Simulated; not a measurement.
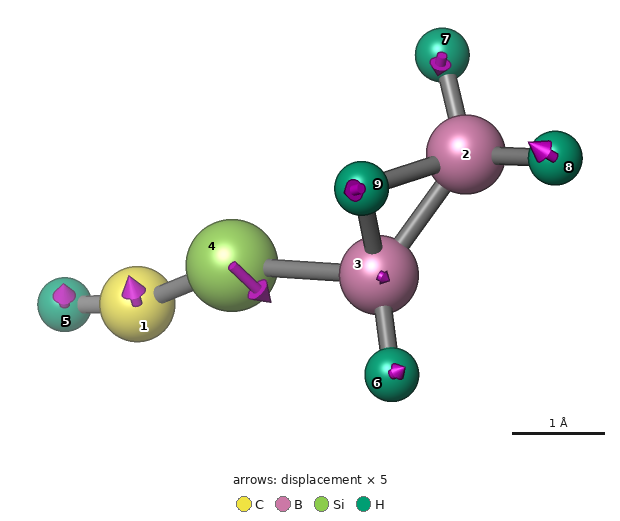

A relaxation of CH5B2Si (charge −1). The starting structure is drawn; purple arrows show the displacements, magnified 5 times. The two geometries are superimposed by the best rigid fit.

The picture is a ball-and-stick view, seen from a free direction.



Level of theory: RKS PBE0-D4/def2-TZVPD.

Input file:
```yaml
crystal:
  periodic: [false, false, false]
  atoms:
    - {symbol: C, position_ang: [-1.941761, 1.957442, -1.264865]}
    - {symbol: B, position_ang: [1.264921, -0.645117, 0.978658]}
    - {symbol: B, position_ang: [0.404450, -0.603538, -0.406753]}
    - {symbol: Si, position_ang: [-1.064603, 0.743942, -0.594286]}
    - {symbol: H, position_ang: [-2.647574, 2.770988, -1.438158]}
    - {symbol: H, position_ang: [0.541273, -1.322079, -1.385351]}
    - {symbol: H, position_ang: [1.008774, 0.051397, 1.953432]}
    - {symbol: H, position_ang: [2.155062, -1.482241, 1.120156]}
    - {symbol: H, position_ang: [0.068781, -1.364534, 0.660096]}
basis:
  gaussian: {orbitals: def2-TZVPD}
total_charge: -1
hamiltonian: {xc: pbe0, dispersion: d4}
relax: {f_tol: 0.005, max_steps: 200}
```

Launched with:
```bash
dft run in.yaml --threads 2 --pin off --events-out ev --progress --plain --max-ram 4352MiB
```

Q: Atoms of which element are displaced furthest, and by how much?

A: Silicon: up to 0.13 Å, against 0.08 Å for carbon.

Q: What did the optimiser do to the structure, and how much energy did it gain?

A: The largest move after the best rigid fit is that of Si4, 0.13 Å. Largest moves by element: Si 0.13 Å, C 0.08 Å, H 0.08 Å, B 0.03 Å. Some distances before and after: C1–Si4 1.641 → 1.609 Å, B3–H9 1.353 → 1.326 Å, B2–B3 1.631 → 1.612 Å, B3–H6 1.222 → 1.204 Å. Among the angles between lasting bonds that change: C1–Si4–B3 158.2° → 168.1°, Si4–C1–H5 164.2° → 171.2°. Over 9 geometry steps the energy falls by 1.06 kcal/mol. Largest force component: 0.83 eV/Å at the start, 0.0049 eV/Å at the end. Cost: 46 s on 2 threads of Intel Xeon Platinum 8488C (shared host).
